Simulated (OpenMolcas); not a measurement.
# doublet [BSiN2H5]+: levels of theory compared

Wanted: a comparison of 6 runs (UB3LYP/6-31G*, U-r2SCAN/cc-pVDZ, UB3LYP/cc-pVDZ, UPBE/cc-pVDZ, UTPSS/cc-pVDZ, ROMP2/cc-pVDZ) of doublet [BSiN2H5]+. 

The calculation is run with OpenMolcas 26.06.

**1. The structure to begin with**

[BSiN2H5]+: 9 atoms, total charge +1, spin state doublet. SMILES of the parent species: `N[SiH]1BN1`. The shape is that of a PBE0-D4/def2-TZVP optimisation. This is one conformer, not always the lowest. That shape belongs to the parent species and isn't relaxed for this state.

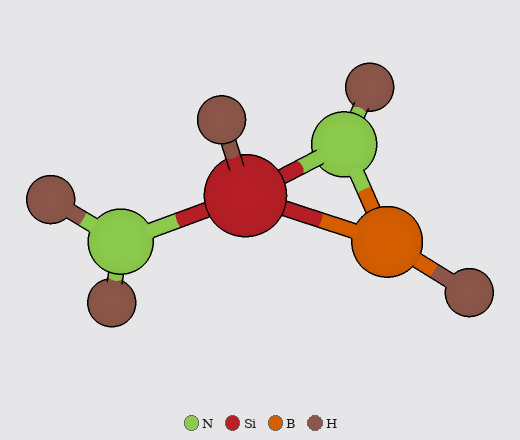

Viewed from a chosen angle; nitrogen green, silicon red, boron orange, hydrogen brown.

**2. A single-point energy at UB3LYP/6-31G(d) (Cartesian functions) (run 1)**

run.inp reads:

```
* BH5N2Si Kohn-Sham DFT
>>> EXPORT MOLCAS_PRINT=2

&gateway
 baslib = $CurrDir
 basisset
 N.6-31Gs....
 N1 -0.637800 1.588100 0.218200 angstrom
 N4 0.650500 -0.971600 -0.738400 angstrom
 End of Basis
 basisset
 Si.6-31Gs....
 Si2 0.258900 0.175500 0.530500 angstrom
 End of Basis
 basisset
 B.6-31Gs....
 B3 -0.233900 -1.625800 0.110200 angstrom
 End of Basis
 basisset
 H.6-31Gs....
 H5 -0.221300 2.503300 0.212900 angstrom
 H6 -1.561800 1.577300 -0.177300 angstrom
 H7 1.441200 0.620900 1.305200 angstrom
 H8 -0.741300 -2.702400 0.114400 angstrom
 H9 1.134000 -1.211600 -1.592900 angstrom
 End of Basis

&seward
 gridinput
 Grid=UltraFine
 End of Grid

&scf
 uhf
 charge = 1
 spin = 2
 ksdft = B3LYP
 thresholds = 1e-10 1e-07 1e-07 1e-05
 prorbitals = 1 2
```

The basis set 6-31G* is read from a file made from the Basis Set Exchange's data (not shown).

Run with:

```
$ export MOLCAS_MEM=1860
$ pymolcas run.inp > run.log
```

The program printed:

```text
--- Start Module: gateway ---
[...]
--- Stop Module: gateway /rc=_RC_ALL_IS_WELL_ ---
--- Start Module: seward ---
[...]
      Basis functions           74
--- Stop Module: seward /rc=_RC_ALL_IS_WELL_ ---
[...]
--- Start Module: scf ---
[...]
       Convergence after  23 Iterations
[...]
::    Total KS-DFT energy                            -426.5633924440
[...]
      Total spin, S                                     0.5038201721
[...]
      Total electronic charge=   37.000000
      Total            charge=    1.000000
[...]
      Dipole Moment (debye):
      Origin of the operator (angstrom)=    0.0680   -0.0495    0.1198
                   X= -6.3477E-01               Y=  7.6464E-01               Z= -1.0852E+00           Total=  1.4715E+00
      Center of Charge (angstrom)
[...]
--- Stop Module: scf /rc=_RC_ALL_IS_WELL_ ---
[...]
```

It took 29 s on 1 thread of AMD EPYC 9B45 (Zen 5), shared host; peak memory 0.43 GiB.

**3. A single-point energy at U-r2SCAN/cc-pVDZ (run 2)**

mol.xyz reads:

```xyz
9

N     -0.637800     1.588100     0.218200
Si     0.258900     0.175500     0.530500
B     -0.233900    -1.625800     0.110200
N      0.650500    -0.971600    -0.738400
H     -0.221300     2.503300     0.212900
H     -1.561800     1.577300    -0.177300
H      1.441200     0.620900     1.305200
H     -0.741300    -2.702400     0.114400
H      1.134000    -1.211600    -1.592900
```

run.input reads:

```
>>> EXPORT MOLCAS_PRINT=2

&GATEWAY
  BasLib=$CurrDir
  Coord=mol.xyz
  Basis=cc-pVDZ
  Group=NoSym

&SEWARD
  GridInput
  Grid=UltraFine
  End of Grid

&SCF
  UHF
  Charge=1
  Spin=2
  KSDFT=2
  1.0 MGGA_X_R2SCAN
  1.0 MGGA_C_R2SCAN
  Thresholds=1e-10 1e-07 1e-07 1e-05
  PrOrbitals=0
```

The basis set cc-pVDZ is read from a file made from the Basis Set Exchange's data (not shown).

Run with:

```
$ export MOLCAS_MEM=1860
$ pymolcas run.input > run.log
```

The program printed:

```text
--- Start Module: gateway ---
[...]
--- Stop Module: gateway /rc=_RC_ALL_IS_WELL_ ---
--- Start Module: seward ---
[...]
      Basis functions           85
--- Stop Module: seward /rc=_RC_ALL_IS_WELL_ ---
[...]
--- Start Module: scf ---
[...]
       Convergence after  25 Iterations
[...]
::    Total KS-DFT energy                            -426.4597495162
[...]
      Total spin, S                                     0.5041009080
[...]
      Total electronic charge=   37.000000
      Total            charge=    1.000000
[...]
      Dipole Moment (debye):
      Origin of the operator (angstrom)=    0.0680   -0.0495    0.1198
                   X= -5.8286E-01               Y=  8.2344E-01               Z= -1.1313E+00           Total=  1.5158E+00
      Center of Charge (angstrom)
[...]
--- Stop Module: scf /rc=_RC_ALL_IS_WELL_ ---
[...]
```

Run time: 59 s. Hardware: 1 thread of AMD EPYC 9B45 (Zen 5), shared host; peak memory 0.47 GiB.

Run 3 isn't shown in full; the table further down has it.

**4. The energy at UPBE/cc-pVDZ (run 4)**

run.inp reads:

```
&GATEWAY
  BasLib=$CurrDir
  Coord
  9
  angstrom
  N       -0.637800       1.588100       0.218200
  Si       0.258900       0.175500       0.530500
  B       -0.233900      -1.625800       0.110200
  N        0.650500      -0.971600      -0.738400
  H       -0.221300       2.503300       0.212900
  H       -1.561800       1.577300      -0.177300
  H        1.441200       0.620900       1.305200
  H       -0.741300      -2.702400       0.114400
  H        1.134000      -1.211600      -1.592900
  Basis=cc-pVDZ
  Group=NoSym

&SEWARD
  GridInput
  Grid=UltraFine
  End of Grid

&SCF
  UHF
  Charge=1
  Spin=2
  KSDFT=PBE
  Thresholds=1e-10 1e-07 1e-07 1e-05
  PrOrbitals=1 2
```

The basis set cc-pVDZ is read from a file made from the Basis Set Exchange's data (not shown).

Run with:

```
$ export MOLCAS_MEM=1860
$ pymolcas run.inp > run.log
```

The program printed:

```text
--- Start Module: gateway ---
[...]
--- Stop Module: gateway /rc=_RC_ALL_IS_WELL_ ---
--- Start Module: seward ---
[...]
      Basis functions           85
--- Stop Module: seward /rc=_RC_ALL_IS_WELL_ ---
[...]
--- Start Module: scf ---
[...]
       Convergence after  26 Iterations
[...]
::    Total KS-DFT energy                            -426.2384984873
[...]
      Total spin, S                                     0.5016571995
[...]
      Total electronic charge=   37.000000
      Total            charge=    1.000000
[...]
      Dipole Moment (debye):
      Origin of the operator (angstrom)=    0.0680   -0.0495    0.1198
                   X= -5.4948E-01               Y=  9.8856E-01               Z= -1.1848E+00           Total=  1.6380E+00
      Center of Charge (angstrom)
[...]
--- Stop Module: scf /rc=_RC_ALL_IS_WELL_ ---
[...]
```

It took 41 s on 1 thread of AMD EPYC 9B45 (Zen 5), shared host; peak memory 0.47 GiB.

Run 5 isn't shown in full; the table further down has it.

**5. A single-point energy at ROMP2/cc-pVDZ (run 6)**

test.inp reads:

```
* BH5N2Si ROMP2

&GATEWAY
  BasLib=$CurrDir
  BasisSet
  N.cc-pVDZ....
  N1 -0.637800 1.588100 0.218200 angstrom
  N4 0.650500 -0.971600 -0.738400 angstrom
  End of Basis
  BasisSet
  Si.cc-pVDZ....
  Si2 0.258900 0.175500 0.530500 angstrom
  End of Basis
  BasisSet
  B.cc-pVDZ....
  B3 -0.233900 -1.625800 0.110200 angstrom
  End of Basis
  BasisSet
  H.cc-pVDZ....
  H5 -0.221300 2.503300 0.212900 angstrom
  H6 -1.561800 1.577300 -0.177300 angstrom
  H7 1.441200 0.620900 1.305200 angstrom
  H8 -0.741300 -2.702400 0.114400 angstrom
  H9 1.134000 -1.211600 -1.592900 angstrom
  End of Basis

&SEWARD

&SCF
  UHF
  Charge=1
  Spin=2
  Thresholds=1e-10 1e-07 1e-07 1e-05
  PrOrbitals=1 1

&RASSCF
  FileOrb=$Project.UnaOrb
  Spin=2
  Nactel=1 0 0
  Inactive=18
  Ras2=1
  OutOrbitals=Canonical
  OrbListing=NoCore

&CASPT2
  IPEA=0.0
  Frozen=8
```

The basis set cc-pVDZ is read from a file made from the Basis Set Exchange's data (not shown).

Run with:

```
$ export MOLCAS_MEM=1860
$ pymolcas test.inp > test.log
```

The program printed:

```text
--- Start Module: gateway ---
[...]
--- Stop Module: gateway /rc=_RC_ALL_IS_WELL_ ---
[...]
      Basis functions           85
[...]
       Convergence after  44 Iterations
[...]
::    Total SCF energy                               -425.1562544318
[...]
      Total spin, S                                     0.5056733330
[...]
--- Start Module: rasscf ---
[...]
      Number of active orbitals                  1
[...]
      Spin quantum number                      0.5
[...]
      Active orbitals                            1
[...]
      Number of CSFs                             1
[...]
      Number of root(s) required                 1
[...]
      Convergence after 13 iterations
[...]
      printout of CI-coefficients larger than  0.05 for root  1
      energy=    -425.153793
      conf/sym  1     Coeff  Weight
             1  u   1.00000 1.00000
      Natural orbitals and occupation numbers for root  1
      sym 1:   1.000000
      ************************************************************************************************************************
      *                                                    Final results                                                     *
[...]
::    RASSCF root number  1 Total energy:   -425.15379301
[...]
      Total electronic charge=   37.000000
      Total            charge=    1.000000
[...]
      Dipole Moment (debye):
      Origin of the operator (angstrom)=    0.0680   -0.0495    0.1198
                   X= -3.2196E-01               Y= -1.0430E+00               Z= -5.3455E-01           Total=  1.2155E+00
      Center of Charge (angstrom)
[...]
--- Stop Module: rasscf /rc=_RC_ALL_IS_WELL_ ---
[...]
--- Start Module: caspt2 ---
[...]
      E2 (Variational):          -0.5014185901
      Total energy:            -425.6552116044
[...]
      Reference weight:           0.84483
[...]
::    CASPT2 Root  1     Total energy:   -425.65521160
[...]
```

Wall time 12 s (1 thread of AMD EPYC 9B45 (Zen 5), shared host); peak memory 0.47 GiB.

**6. The series**

| run | level | Cartesian functions | integration grid | energy (Eh) | HOMO energy (eV) | LUMO energy (eV) | ⟨S²⟩ | wall time |
| --- | --- | --- | --- | --- | --- | --- | --- | --- |
| 1 | UB3LYP/6-31G* (Cartesian functions) | yes | UltraFine | -426.563392 | -13.40 | -11.01 | 0.758 | 29 s |
| 2 | U-r2SCAN/cc-pVDZ | no | UltraFine | -426.459750 | -12.79 | -11.46 | 0.758 | 59 s |
| 3 | UB3LYP/cc-pVDZ | no | UltraFine | -426.582483 | -13.42 | -10.99 | 0.758 | 39 s |
| 4 | UPBE/cc-pVDZ | no | UltraFine | -426.238498 | -12.49 | -11.54 | 0.753 | 41 s |
| 5 | UTPSS/cc-pVDZ | no | UltraFine | -426.616718 | -12.67 | -11.49 | 0.755 | 64 s |
| 6 | ROMP2/cc-pVDZ | no | – | -425.655212 | – | – | – | 12 s |

**7. What came out**

```
           quantity          value
run 6: total energy  -425.65521 Eh
```

What this shows: Totals of different functionals can't be ranked against each other. All runs together took 4.1 min, the longest 64 s.
